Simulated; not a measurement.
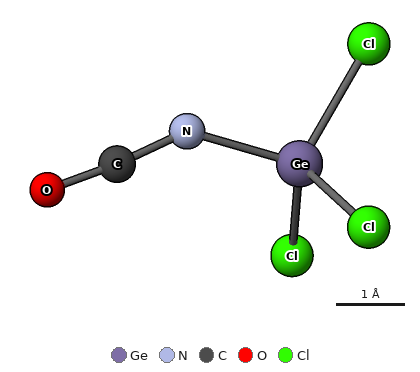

Fig. 1: The input geometry (ball-and-stick view, seen at a tilt). Sticks mark near contacts. Bond lengths as drawn: Cl–Ge 2.14 to 2.15 Å, C–N 1.22 Å, C–O 1.18 Å and Ge–N 1.81 Å.

Geometry relaxation of CCl₃GeNO

- system: CCl₃GeNO (Ge(NCO)Cl3)
- method: RKS r2SCAN-D4/def2-SVP

### Input
```yaml
crystal:
  periodic: [false, false, false]
  atoms:
    - { symbol: Ge, position_ang: [-0.056408, 0.093475, -0.932629] }
    - { symbol: "N", position_ang: [-0.253333, 0.439381, 0.836843] }
    - { symbol: C, position_ang: [0.023739, -0.033284, 1.930653] }
    - { symbol: O, position_ang: [0.246085, -0.41191, 3.022222] }
    - { symbol: Cl, position_ang: [2.031703, -0.000484, -1.43148] }
    - { symbol: Cl, position_ang: [-0.99531, 1.688918, -2.004134] }
    - { symbol: Cl, position_ang: [-0.996475, -1.776107, -1.421475] }
basis:
  gaussian: { orbitals: def2-SVP }
hamiltonian:
  xc: r2scan
  dispersion: d4
output:
  forces: true
relax:
  f_tol: 0.003
  max_steps: 120
```

Run on 1 thread of Arm Neoverse V2, 24 GiB of memory available, shared host.

Command:
```bash
dft run input.yaml --threads 1 --pin off --max-ram 2560MiB --backend cpu --events-out ev --progress --plain --runs-dir out
```

### Log
```
The last accepted step is kept in [file] (removed where the run ends without a failure and the disk answers)
Engine: dft, aarch64-unknown-linux-gnu
Functional definition: r2SCAN
  parameter k0 = 0.174
  parameter k1 = 0.065
  parameter a1 = 4.9479
  exchange = r2scan_x(k0 = k0, k1 = k1, a1 = a1)
  correlation = r2scan_c
1409 factors; their error is unknown
mean field evaluation 1: about -98631.7476 eV, gradient 5.6e1 eV
mean field evaluation 2: about -98617.7795 eV, gradient 9.8e1 eV
mean field evaluation 4: about -98637.1147 eV, gradient 1.3e1 eV
mean field evaluation 8: about -98637.4502 eV, gradient 2.0e-1 eV
mean field evaluation 16: about -98637.3620 eV, gradient 1.1e-4 eV
mean field -98637.36196943 eV, -3624.8561935714 hartree, gradient 7.8e-5 eV, S^2 0.000000; 0 other end points of the search recorded, 0 dependent functions left out
the calculation of the forces begins
reference -98637.36197606 eV, -3624.8561938149 hartree; 52, 52 occupied and 76, 76 virtual orbitals, 1409 factors
relax step   1: F+E_penalty+E_count = -98637.43653233 eV  Δ(F+E_penalty+E_count) = +0.000e0 eV  max|allowed force component| = 9.322e-1 eV/Å  Δτ_max = 0.0000 Å  (30 SCF iters, accepted)
these checks for a lower state are left out or cut short: starts, cluster_reference, orbital_swaps, neighbouring_geometries, increment
1409 factors; their error is unknown
mean field -98637.37965727 eV, -3624.8568435872 hartree, gradient 1.4e-5 eV, S^2 0.000000; 0 other end points of the search recorded, 0 dependent functions left out
the calculation of the forces begins
reference -98637.37966387 eV, -3624.8568438301 hartree; 52, 52 occupied and 76, 76 virtual orbitals, 1409 factors
relax step   2: F+E_penalty+E_count = -98637.45452525 eV  Δ(F+E_penalty+E_count) = -1.799e-2 eV  max|allowed force component| = 1.296e-1 eV/Å  Δτ_max = 0.0196 Å  (32 SCF iters, accepted)
these checks for a lower state are left out or cut short: starts, cluster_reference, orbital_swaps, neighbouring_geometries, increment
1409 factors; their error is unknown
mean field evaluation 32: about -98637.3802 eV, gradient 1.4e-5 eV
mean field -98637.38015548 eV, -3624.8568618965 hartree, gradient 1.4e-5 eV, S^2 0.000000; 0 other end points of the search recorded, 0 dependent functions left out
the calculation of the forces begins
reference -98637.38016209 eV, -3624.8568621393 hartree; 52, 52 occupied and 76, 76 virtual orbitals, 1409 factors
relax step   3: F+E_penalty+E_count = -98637.45507212 eV  Δ(F+E_penalty+E_count) = -5.469e-4 eV  max|allowed force component| = 4.024e-2 eV/Å  Δτ_max = 0.0045 Å  (33 SCF iters, accepted)
these checks for a lower state are left out or cut short: starts, cluster_reference, orbital_swaps, neighbouring_geometries, increment
1409 factors; their error is unknown
mean field -98637.38024317 eV, -3624.8568651187 hartree, gradient 2.7e-5 eV, S^2 0.000000; 0 other end points of the search recorded, 0 dependent functions left out
the calculation of the forces begins
reference -98637.38024978 eV, -3624.8568653616 hartree; 52, 52 occupied and 76, 76 virtual orbitals, 1409 factors
relax step   4: F+E_penalty+E_count = -98637.45515711 eV  Δ(F+E_penalty+E_count) = -8.499e-5 eV  max|allowed force component| = 3.111e-2 eV/Å  Δτ_max = 0.0018 Å  (25 SCF iters, accepted)
these checks for a lower state are left out or cut short: starts, cluster_reference, orbital_swaps, neighbouring_geometries, increment
1409 factors; their error is unknown
mean field -98637.38035981 eV, -3624.8568694054 hartree, gradient 1.3e-5 eV, S^2 0.000000; 0 other end points of the search recorded, 0 dependent functions left out
the calculation of the forces begins
reference -98637.38036642 eV, -3624.8568696484 hartree; 52, 52 occupied and 76, 76 virtual orbitals, 1409 factors
relax step   5: F+E_penalty+E_count = -98637.45525164 eV  Δ(F+E_penalty+E_count) = -9.453e-5 eV  max|allowed force component| = 4.371e-2 eV/Å  Δτ_max = 0.0075 Å  (32 SCF iters, accepted)
these checks for a lower state are left out or cut short: starts, cluster_reference, orbital_swaps, neighbouring_geometries, increment
1409 factors; their error is unknown
mean field -98637.38073207 eV, -3624.8568830856 hartree, gradient 1.1e-5 eV, S^2 0.000000; 0 other end points of the search recorded, 0 dependent functions left out
the calculation of the forces begins
reference -98637.38073869 eV, -3624.8568833290 hartree; 52, 52 occupied and 76, 76 virtual orbitals, 1409 factors
relax step   6: F+E_penalty+E_count = -98637.45554632 eV  Δ(F+E_penalty+E_count) = -2.947e-4 eV  max|allowed force component| = 2.203e-2 eV/Å  Δτ_max = 0.0249 Å  (31 SCF iters, accepted)
these checks for a lower state are left out or cut short: starts, cluster_reference, orbital_swaps, neighbouring_geometries, increment
1409 factors; their error is unknown
mean field -98637.38074979 eV, -3624.8568837369 hartree, gradient 1.3e-5 eV, S^2 0.000000; 0 other end points of the search recorded, 0 dependent functions left out
the calculation of the forces begins
reference -98637.38075642 eV, -3624.8568839805 hartree; 52, 52 occupied and 76, 76 virtual orbitals, 1409 factors
relax step   7: F+E_penalty+E_count = -98637.45555550 eV  Δ(F+E_penalty+E_count) = -9.173e-6 eV  max|allowed force component| = 3.626e-3 eV/Å  Δτ_max = 0.0033 Å  (34 SCF iters, accepted)
these checks for a lower state are left out or cut short: starts, cluster_reference, orbital_swaps, neighbouring_geometries, increment
1409 factors; their error is unknown
mean field evaluation 64: about -98637.3808 eV, gradient 3.0e-4 eV
mean field -98637.38076020 eV, -3624.8568841195 hartree, gradient 1.3e-5 eV, S^2 0.000000; 0 other end points of the search recorded, 0 dependent functions left out
the calculation of the forces begins
reference -98637.38076683 eV, -3624.8568843631 hartree; 52, 52 occupied and 76, 76 virtual orbitals, 1409 factors
relax step   8: F+E_penalty+E_count = -98637.45555679 eV  Δ(F+E_penalty+E_count) = -1.294e-6 eV  max|allowed force component| = 9.557e-4 eV/Å  Δτ_max = 0.0032 Å  (33 SCF iters, accepted)
```

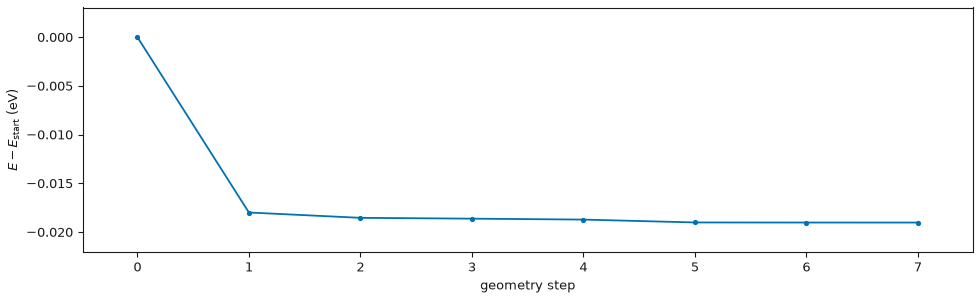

Fig. 2: Progress of the relaxation, step by step (the first geometry is step 0 here and step 1 in the log).

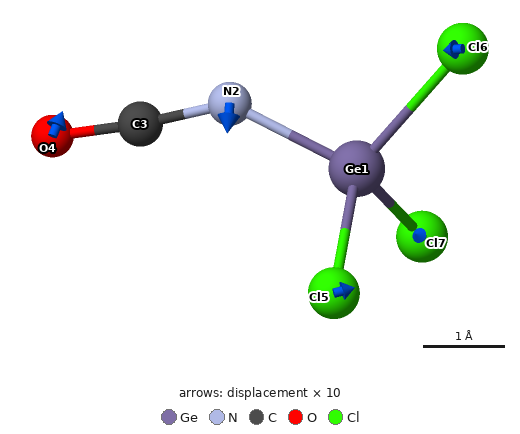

Fig. 3: The starting structure with the displacements as blue arrows, magnified 10 times (ball-and-stick view, seen at a tilt). The two geometries are laid on each other by the best rigid fit. The atom that moves furthest after the best rigid fit is N2 (0.039 Å). By element the largest moves are N 0.039 Å, O 0.035 Å, Cl 0.029 Å, Ge 0.008 Å, C 0.004 Å. Among the contacts that change: Ge1–N2 1.814 → 1.796 Å, Ge1–Cl5 2.149 → 2.132 Å, Ge1–Cl6 2.139 → 2.123 Å, C3–O4 1.177 → 1.167 Å. Among the angles that change: Ge1–N2–C3 140.7° → 143.1°. The energy falls by 0.019 eV in 7 geometry steps. Largest force component: 0.93 eV/Å at the start, 0.00096 eV/Å at the end. (Atoms are counted from 1 in the order of the input.)

```
1409 factors; their error is unknown
mean field -98637.38076020 eV, -3624.8568841195 hartree, gradient 1.3e-5 eV, S^2 0.000000; 1 other end points of the search recorded, 0 dependent functions left out
the calculation of the forces begins
reference -98637.38076683 eV, -3624.8568843631 hartree; 52, 52 occupied and 76, 76 virtual orbitals, 1409 factors
Total energy: -98637.45556342 eV, -3624.8596330869 hartree
Atom 0 at    -0.049989     0.091306    -0.929037 Å, force     0.000217     0.000885    -0.000119 eV/Å
Atom 1 at    -0.220806     0.419942     0.828035 Å, force     0.000381     0.000312     0.000537 eV/Å
Atom 2 at     0.020529    -0.032391     1.928660 Å, force     0.000241    -0.000956    -0.000556 eV/Å
Atom 3 at     0.214719    -0.396155     3.020421 Å, force    -0.000319     0.000518    -0.000433 eV/Å
Atom 4 at     2.015045     0.001632    -1.453474 Å, force     0.000653    -0.000264     0.000500 eV/Å
Atom 5 at    -0.994077     1.677950    -1.977614 Å, force    -0.000705    -0.000461     0.000064 eV/Å
Atom 6 at    -0.985420    -1.762295    -1.416991 Å, force    -0.000467    -0.000035     0.000006 eV/Å
Dipole moment:    -0.001493     0.002400    -0.095530 e Å
```

### Trajectory as extended XYZ (Å, eV, eV/Å), 8 frames, from step=1 to step=8
```
7
Properties=species:S:1:pos:R:3:forces:R:3 step=1 energy=-98637.43653
Ge   -0.0564    0.0935   -0.9326   -0.0128   0.0234   0.1061
N    -0.2533    0.4394    0.8368    0.1991  -0.3410   0.3064
C     0.0237   -0.0333    1.9307    0.0282  -0.0484   0.2386
O     0.2461   -0.4119    3.0222   -0.1912   0.3259  -0.9322
Cl    2.0317   -0.0005   -1.4315   -0.2969   0.0106   0.0654
Cl   -0.9953    1.6889   -2.0041    0.1379  -0.2350   0.1520
Cl   -0.9965   -1.7761   -1.4215    0.1357   0.2645   0.0637
7
Properties=species:S:1:pos:R:3:forces:R:3 step=2 energy=-98637.45452
Ge   -0.0562    0.0933   -0.9260   -0.0212   0.0370   0.1296
N    -0.2527    0.4384    0.8342    0.0402  -0.0694  -0.1249
C     0.0235   -0.0329    1.9204   -0.0069   0.0115   0.0571
O     0.2449   -0.4100    3.0031   -0.0089   0.0152  -0.0735
Cl    2.0157   -0.0015   -1.4245   -0.0111  -0.0009   0.0070
Cl   -0.9874    1.6752   -1.9925    0.0017  -0.0027  -0.0023
Cl   -0.9878   -1.7625   -1.4147    0.0062   0.0092   0.0069
7
Properties=species:S:1:pos:R:3:forces:R:3 step=3 energy=-98637.45507
Ge   -0.0573    0.0950   -0.9246   -0.0101   0.0176   0.0383
N    -0.2517    0.4367    0.8314    0.0201  -0.0346  -0.0402
C     0.0241   -0.0339    1.9177   -0.0184   0.0312   0.0169
O     0.2453   -0.4107    2.9996    0.0063  -0.0106  -0.0034
Cl    2.0145   -0.0014   -1.4202    0.0070   0.0009  -0.0039
Cl   -0.9876    1.6755   -1.9936   -0.0007   0.0012  -0.0038
Cl   -0.9873   -1.7614   -1.4104   -0.0042  -0.0057  -0.0038
7
Properties=species:S:1:pos:R:3:forces:R:3 step=4 energy=-98637.45516
Ge   -0.0573    0.0952   -0.9237   -0.0036   0.0062  -0.0035
N    -0.2509    0.4353    0.8310    0.0158  -0.0269  -0.0028
C     0.0241   -0.0339    1.9181   -0.0182   0.0311   0.0092
O     0.2450   -0.4101    3.0003    0.0059  -0.0101   0.0004
Cl    2.0145   -0.0005   -1.4207    0.0019  -0.0002  -0.0016
Cl   -0.9873    1.6751   -1.9942   -0.0009   0.0016   0.0001
Cl   -0.9880   -1.7610   -1.4108   -0.0008  -0.0018  -0.0017
7
Properties=species:S:1:pos:R:3:forces:R:3 step=5 energy=-98637.45525
Ge   -0.0559    0.0947   -0.9242   -0.0034   0.0029  -0.0058
N    -0.2455    0.4325    0.8309    0.0122  -0.0174  -0.0214
C     0.0237   -0.0342    1.9201   -0.0252   0.0413  -0.0174
O     0.2390   -0.4075    3.0039    0.0167  -0.0276   0.0437
Cl    2.0144    0.0001   -1.4275    0.0025  -0.0004   0.0006
Cl   -0.9882    1.6753   -1.9916   -0.0022   0.0030   0.0011
Cl   -0.9875   -1.7610   -1.4116   -0.0006  -0.0017  -0.0008
7
Properties=species:S:1:pos:R:3:forces:R:3 step=6 energy=-98637.45555
Ge   -0.0511    0.0922   -0.9281    0.0000  -0.0016  -0.0019
N    -0.2261    0.4221    0.8287   -0.0004   0.0043  -0.0160
C     0.0210   -0.0325    1.9271    0.0031  -0.0075   0.0220
O     0.2200   -0.3985    3.0173   -0.0011   0.0028  -0.0065
Cl    2.0151    0.0012   -1.4482   -0.0010   0.0004   0.0015
Cl   -0.9930    1.6773   -1.9807   -0.0007   0.0012   0.0006
Cl   -0.9859   -1.7618   -1.4162    0.0002   0.0004   0.0003
7
Properties=species:S:1:pos:R:3:forces:R:3 step=7 energy=-98637.45555
Ge   -0.0506    0.0916   -0.9287   -0.0006   0.0008   0.0000
N    -0.2233    0.4209    0.8282    0.0008  -0.0010   0.0019
C     0.0209   -0.0324    1.9279   -0.0006   0.0009  -0.0036
O     0.2174   -0.3971    3.0189   -0.0001  -0.0001   0.0018
Cl    2.0152    0.0013   -1.4504    0.0004   0.0001  -0.0003
Cl   -0.9938    1.6776   -1.9790    0.0002  -0.0001   0.0003
Cl   -0.9858   -1.7620   -1.4169   -0.0002  -0.0006  -0.0001
7
Properties=species:S:1:pos:R:3:forces:R:3 step=8 energy=-98637.45556
Ge   -0.0500    0.0913   -0.9290    0.0002   0.0009  -0.0001
N    -0.2208    0.4199    0.8280    0.0004   0.0003   0.0005
C     0.0205   -0.0324    1.9287    0.0002  -0.0010  -0.0006
O     0.2147   -0.3962    3.0204   -0.0003   0.0005  -0.0004
Cl    2.0150    0.0016   -1.4535    0.0007  -0.0003   0.0005
Cl   -0.9941    1.6780   -1.9776   -0.0007  -0.0005   0.0001
Cl   -0.9854   -1.7623   -1.4170   -0.0005   0.0000   0.0000
```

### Results in brief

```json
{"quantity": "outcome", "value": "converged"}
{"quantity": "total energy", "value": "−98637.4556 eV"}
{"quantity": "mean-field energy", "value": "−98637.3808 eV"}
{"quantity": "largest force (length of the vector) at the end", "value": "0.001 eV/Å"}
{"quantity": "wall time", "value": "1.9 min"}
{"quantity": "peak memory", "value": "0.21 GiB"}
```
